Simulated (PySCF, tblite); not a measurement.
**C4H16GeN2Si: geometry, infrared bands and NMR shifts**

Wanted: the infrared bands and NMR shifts of C4H16GeN2Si (`CN(C)[N]([GeH3])[SiH](C)C`), by calculation.

Computed with tblite 0.8.0 and PySCF 2.14.0, with density-fitted response routines of our own, on a single molecule in the gas phase. Atoms are numbered from 0 throughout.

### 1 The molecule as given

24 atoms, charge 0, multiplicity 1; geometry from: force field or distance geometry start.

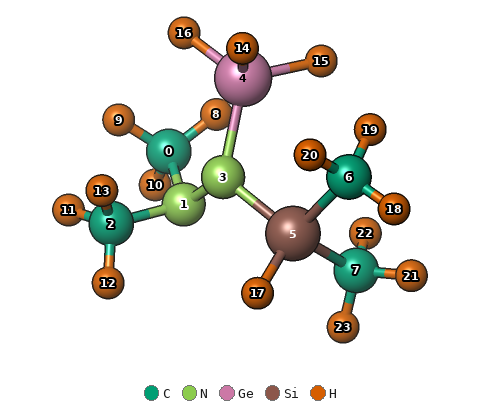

The starting geometry (carbon teal, nitrogen green, germanium pink, silicon brown, hydrogen orange), atoms numbered.

### 2 Optimising the geometry with GFN2-xTB

The job: settings as JSON, then the geometry in Å.

```
{"job": {"kind": "relax", "xc": "GFN2-xTB", "basis": "xTB"}, "charge": 0, "multiplicity": 1}
C      2.126100    -0.786600    -0.860500
N      1.246600     0.360300    -0.675800
C      2.126000     1.442600    -0.214800
N      0.301500     0.204000     0.311800
Ge     0.402300    -1.347500     1.306600
Si    -1.316200     0.772900    -0.061000
C     -2.454700     0.141900     1.282600
C     -1.998100     0.186300    -1.663800
H      1.580500    -1.754600    -0.765400
H      2.964800    -0.715500    -0.135600
H      2.562900    -0.658700    -1.879300
H      3.170100     1.209500    -0.496600
H      1.834600     2.413200    -0.668900
H      2.051900     1.509600     0.895500
H     -0.041600    -1.034300     2.765300
H     -0.577900    -2.442800     0.797600
H      1.850100    -1.904500     1.410700
H     -1.289200     2.246000    -0.007300
H     -3.503800     0.476700     1.136400
H     -2.365500    -0.975600     1.264000
H     -2.031200     0.500500     2.246600
H     -3.111800     0.088500    -1.524200
H     -1.652100    -0.822100    -1.953500
H     -1.887000     0.909700    -2.502700
```

Command:

```bash
$ OMP_NUM_THREADS=1 python probes_run.py task.json out
```

This one command runs all jobs of the session in turn.

Output:

```text
step      E/eV     max force
  0    -712.03970    2.602
  1    -712.35388    1.161
  2    -712.47528    0.654
  3    -712.55948    0.555
  4    -712.61881    0.569
  5    -712.65983    0.442
  6    -712.69167    0.409
  7    -712.73089    0.524
  8    -712.76525    0.376
  9    -712.78957    0.282
 10    -712.80426    0.247
 11    -712.81662    0.295
 12    -712.83054    0.314
 13    -712.84510    0.320
 14    -712.85806    0.278
 15    -712.86928    0.268
 16    -712.88071    0.335
 17    -712.89427    0.476
 18    -712.90801    0.401
 19    -712.91755    0.204
 20    -712.92468    0.218
 21    -712.93278    0.268
 22    -712.94157    0.334
 23    -712.94975    0.293
 24    -712.95673    0.172
 25    -712.96276    0.186
 26    -712.96907    0.276
 27    -712.97597    0.272
 28    -712.98126    0.163
 29    -712.98526    0.158
 30    -712.99011    0.218
 31    -712.99680    0.272
 32    -713.00498    0.251
 33    -713.01325    0.199
 34    -713.02107    0.199
 35    -713.02880    0.284
 36    -713.03685    0.270
 37    -713.04382    0.179
 38    -713.04385    0.296
 39    -713.05164    0.208
 40    -713.05464    0.177
 41    -713.06371    0.152
 42    -713.06930    0.199
 43    -713.07718    0.182
 44    -713.08349    0.176
 45    -713.08957    0.158
 46    -713.09330    0.130
 47    -713.09632    0.123
 48    -713.09910    0.122
 49    -713.10232    0.146
 50    -713.10645    0.136
 51    -713.11210    0.139
 52    -713.11520    0.121
 53    -713.11902    0.115
 54    -713.12191    0.112
 55    -713.12386    0.133
 56    -713.12630    0.120
 57    -713.12899    0.117
 58    -713.13339    0.117
 59    -713.13708    0.132
 60    -713.14152    0.132
 61    -713.14544    0.161
 62    -713.14936    0.141
 63    -713.15224    0.101
 64    -713.15354    0.119
 65    -713.15550    0.110
 66    -713.15654    0.089
 67    -713.15858    0.079
 68    -713.15960    0.071
 69    -713.16096    0.051
 70    -713.16170    0.065
 71    -713.16265    0.076
 72    -713.16391    0.076
 73    -713.16565    0.091
 74    -713.16747    0.090
 75    -713.16905    0.067
 76    -713.17024    0.070
 77    -713.17106    0.063
 78    -713.17176    0.064
 79    -713.17249    0.064
 80    -713.17338    0.065
 81    -713.17452    0.088
 82    -713.17583    0.079
 83    -713.17709    0.065
 84    -713.17818    0.082
 85    -713.17922    0.093
 86    -713.18026    0.087
 87    -713.18124    0.066
 88    -713.18226    0.067
 89    -713.18349    0.063
 90    -713.18487    0.070
 91    -713.18593    0.053
 92    -713.18645    0.035
 93    -713.18663    0.039
 94    -713.18691    0.048
 95    -713.18723    0.043
 96    -713.18777    0.056
 97    -713.18802    0.044
 98    -713.18822    0.038
 99    -713.18848    0.048
100    -713.18882    0.057
101    -713.18919    0.055
102    -713.18957    0.044
103    -713.18990    0.030
104    -713.19012    0.027
105    -713.19029    0.024
106    -713.19046    0.022
107    -713.19064    0.025
108    -713.19082    0.027
109    -713.19094    0.020
110    -713.19103    0.018
111    -713.19111    0.018
112    -713.19120    0.021
113    -713.19128    0.024
114    -713.19135    0.016
115    -713.19140    0.014
116    -713.19145    0.014
117    -713.19150    0.020
118    -713.19155    0.020
119    -713.19159    0.018
120    -713.19162    0.014
121    -713.19166    0.013
122    -713.19170    0.019
123    -713.19175    0.017
124    -713.19179    0.014
125    -713.19182    0.012
126    -713.19185    0.013
127    -713.19189    0.017
128    -713.19194    0.019
129    -713.19201    0.020
130    -713.19209    0.022
131    -713.19217    0.021
132    -713.19225    0.014
133    -713.19230    0.011
134    -713.19233    0.012
135    -713.19236    0.013
136    -713.19239    0.011
137    -713.19243    0.013
138    -713.19248    0.015
139    -713.19254    0.017
140    -713.19260    0.018
141    -713.19267    0.016
142    -713.19275    0.021
143    -713.19282    0.023
144    -713.19288    0.020
145    -713.19293    0.015
146    -713.19299    0.018
147    -713.19306    0.026
148    -713.19313    0.028
149    -713.19318    0.023
150    -713.19322    0.016
151    -713.19325    0.011
152    -713.19327    0.012
153    -713.19331    0.014
154    -713.19335    0.018
155    -713.19341    0.019
156    -713.19346    0.015
157    -713.19350    0.014
158    -713.19353    0.013
159    -713.19358    0.019
160    -713.19365    0.024
161    -713.19374    0.023
162    -713.19381    0.016
163    -713.19385    0.016
164    -713.19389    0.015
165    -713.19394    0.020
166    -713.19400    0.027
167    -713.19408    0.027
168    -713.19417    0.022
169    -713.19428    0.029
170    -713.19439    0.031
171    -713.19444    0.031
172    -713.19457    0.027
173    -713.19467    0.023
174    -713.19480    0.023
175    -713.19486    0.019
176    -713.19494    0.018
177    -713.19502    0.021
178    -713.19514    0.035
179    -713.19526    0.034
180    -713.19536    0.019
181    -713.19546    0.021
182    -713.19556    0.025
183    -713.19571    0.042
184    -713.19591    0.048
185    -713.19615    0.040
186    -713.19642    0.035
187    -713.19674    0.042
188    -713.19707    0.072
189    -713.19752    0.077
190    -713.19811    0.061
191    -713.19876    0.041
192    -713.19929    0.042
193    -713.19982    0.046
194    -713.20011    0.050
195    -713.20051    0.043
196    -713.20077    0.033
197    -713.20109    0.038
198    -713.20123    0.025
199    -713.20140    0.023
200    -713.20150    0.018
201    -713.20159    0.024
202    -713.20166    0.023
203    -713.20174    0.016
204    -713.20180    0.017
205    -713.20186    0.017
206    -713.20193    0.020
207    -713.20200    0.023
208    -713.20207    0.020
209    -713.20214    0.014
210    -713.20220    0.015
211    -713.20226    0.015
212    -713.20234    0.016
213    -713.20244    0.020
214    -713.20260    0.030
215    -713.20281    0.033
216    -713.20300    0.028
217    -713.20312    0.028
218    -713.20320    0.021
219    -713.20330    0.020
220    -713.20341    0.021
221    -713.20350    0.019
222    -713.20357    0.017
223    -713.20365    0.018
224    -713.20371    0.016
225    -713.20377    0.013
226    -713.20379    0.010
```

Run time: 2 s. Hardware: 1 thread of Arm Neoverse V2, shared host; peak memory 0.18 GiB.

Along the way: (not every step is listed)

| step | energy from step 0 (eV) | largest force (eV/Å) |
| --- | --- | --- |
| 0 | 0.0000 | 2.6025 |
| 1 | -0.3142 | 1.1612 |
| 2 | -0.4356 | 0.6545 |
| 3 | -0.5198 | 0.5550 |
| 4 | -0.5791 | 0.5690 |
| 5 | -0.6201 | 0.4424 |
| 6 | -0.6520 | 0.4085 |
| 7 | -0.6912 | 0.5238 |
| 8 | -0.7255 | 0.3759 |
| 29 | -0.9456 | 0.1585 |
| 50 | -1.0667 | 0.1364 |
| 71 | -1.1229 | 0.0762 |
| 92 | -1.1467 | 0.0348 |
| 113 | -1.1516 | 0.0240 |
| 134 | -1.1526 | 0.0122 |
| 155 | -1.1537 | 0.0190 |
| 176 | -1.1552 | 0.0179 |
| 197 | -1.1614 | 0.0376 |
| 218 | -1.1635 | 0.0211 |
| 221 | -1.1638 | 0.0194 |
| 222 | -1.1639 | 0.0167 |
| 223 | -1.1639 | 0.0182 |
| 224 | -1.1640 | 0.0158 |
| 225 | -1.1641 | 0.0126 |
| 226 | -1.1641 | 0.0100 |

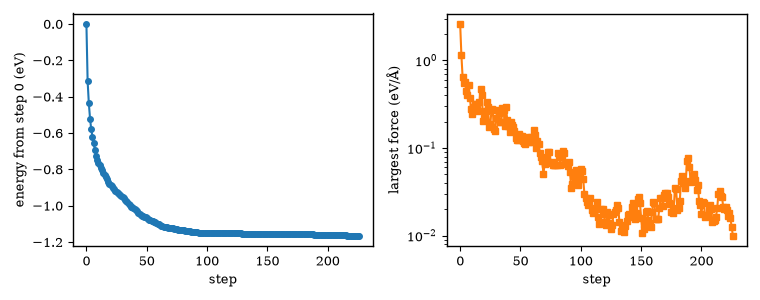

Energy and largest force along the relaxation.

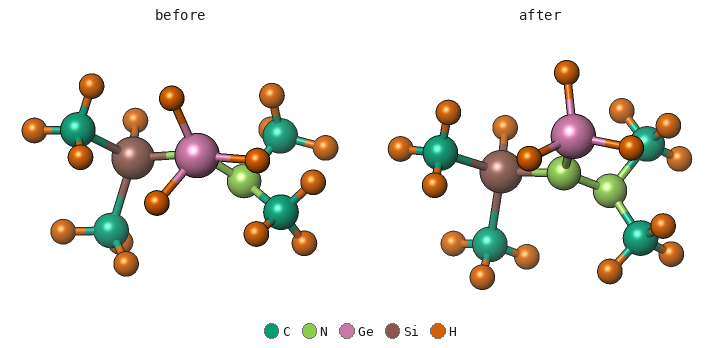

Before and after, at one scale.

Close pairs (by a distance rule), those that changed most:

| bond | before (Å) | after (Å) | change (Å) |
| --- | --- | --- | --- |
| Ge4–H15 | 1.555 | 1.492 | -0.063 |
| Si5–C7 | 1.838 | 1.897 | +0.059 |
| Ge4–H16 | 1.555 | 1.502 | -0.053 |
| Ge4–H14 | 1.557 | 1.505 | -0.051 |
| N1–N3 | 1.376 | 1.424 | +0.048 |
| C7–H21 | 1.127 | 1.085 | -0.042 |
| C6–H19 | 1.121 | 1.086 | -0.035 |
| C7–H23 | 1.113 | 1.084 | -0.029 |

The final coordinates are the input of the step that follows.

### 3 Harmonic vibrations with GFN2-xTB

The job: settings as JSON, then the geometry in Å.

```
{"job": {"kind": "ir", "xc": "GFN2-xTB", "basis": "xTB"}, "charge": 0, "multiplicity": 1}
C      1.854418    -0.763011    -1.295281
N      1.179810     0.334086    -0.637953
C      2.103118     1.256529    -0.021283
N      0.206477    -0.140731     0.285965
Ge     0.627601    -0.977693     1.874043
Si    -1.330141     0.607030    -0.043195
C     -2.614727    -0.144674     1.134142
C     -1.789657     0.287917    -1.855985
H      1.098532    -1.413544    -1.730976
H      2.478827    -1.351894    -0.606295
H      2.483839    -0.362700    -2.089400
H      2.770542     1.653522    -0.784738
H      1.532939     2.074944     0.415120
H      2.705247     0.780830     0.771162
H      0.579037    -0.025619     3.038871
H     -0.362099    -2.074448     2.084093
H      2.004189    -1.575762     1.822853
H     -1.244716     2.063310     0.199840
H     -3.581168     0.331797     1.008748
H     -2.743925    -1.207858     0.953780
H     -2.313024    -0.017475     2.170444
H     -2.693593     0.827690    -2.117016
H     -1.964878    -0.765460    -2.052796
H     -0.998381     0.622978    -2.516588
```

Output:

```text
mode    cm-1     km/mol
  1      21.4      0.03
  2      60.6      0.31
  3      73.5      1.46
  4     107.9      0.58
  5     116.4      0.04
  6     143.3      0.41
  7     152.8      0.58
  8     165.7      2.00
  9     177.8      0.43
 10     189.2      2.39
 11     213.4      0.27
 12     227.5      2.49
 13     229.8     10.81
 14     337.2      3.33
 15     404.6     26.23
 16     433.8      9.89
 17     463.9      8.19
 18     527.5    108.25
 19     559.9     53.90
 20     620.1     85.08
 21     660.6    104.57
 22     699.1     51.25
 23     756.7      8.93
 24     760.3    425.95
 25     790.3      1.81
 26     825.2     20.72
 27     834.0     70.68
 28     835.7     34.72
 29     840.6    258.82
 30     845.7    302.06
 31     871.3    124.40
 32     944.3    267.68
 33    1022.0      6.75
 34    1060.2     60.45
 35    1064.4      4.13
 36    1151.9      1.55
 37    1214.3      2.40
 38    1225.9     12.81
 39    1365.8     19.79
 40    1367.7      8.83
 41    1392.5      0.04
 42    1405.0      0.08
 43    1466.0      2.62
 44    1471.5      2.47
 45    1475.3      1.25
 46    1483.0      0.48
 47    1483.2      6.28
 48    1486.0      0.30
 49    1489.1      0.47
 50    1491.6      1.11
 51    1915.4    194.11
 52    1989.0    469.75
 53    2059.6    392.39
 54    2117.1    411.72
 55    2820.7     64.13
 56    2854.9     98.03
 57    3003.0     12.28
 58    3009.8     52.54
 59    3018.2     36.35
 60    3024.3     37.61
 61    3025.8     29.26
 62    3033.8      8.02
 63    3038.5     47.56
 64    3051.6      0.08
 65    3055.1     64.67
 66    3064.7     25.39
```

It took 1.1 s on 1 thread of Arm Neoverse V2, shared host; peak memory 0.18 GiB.

Which atoms move in the most intense modes:

| cm⁻¹ | km/mol | atoms |
| --- | --- | --- |
| 760 | 425.9 | H15 34 %, H16 29 %, H14 26 % |
| 841 | 258.8 | H16 44 %, H14 18 %, H15 15 % |
| 846 | 302.1 | H14 31 %, H15 26 % |
| 944 | 267.7 | N3 31 %, Si5 14 %, C2 13 %, C0 13 % |
| 1915 | 194.1 | H14 64 %, H16 28 % |
| 1989 | 469.8 | H16 62 %, H14 33 % |
| 2060 | 392.4 | H15 87 % |
| 2117 | 411.7 | H17 96 % |

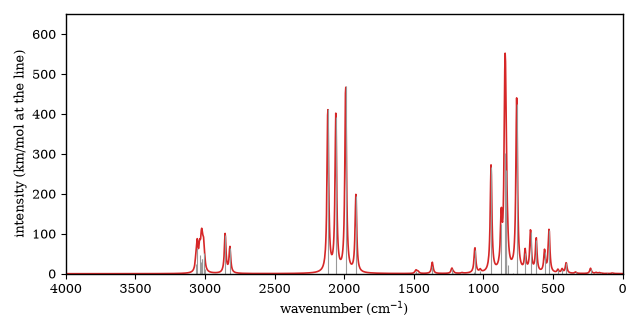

The infrared spectrum from these modes, unscaled. Lines are broadened to a width of 14 cm⁻¹ (Lorentzian).

(Continued in part 2 of 2.)
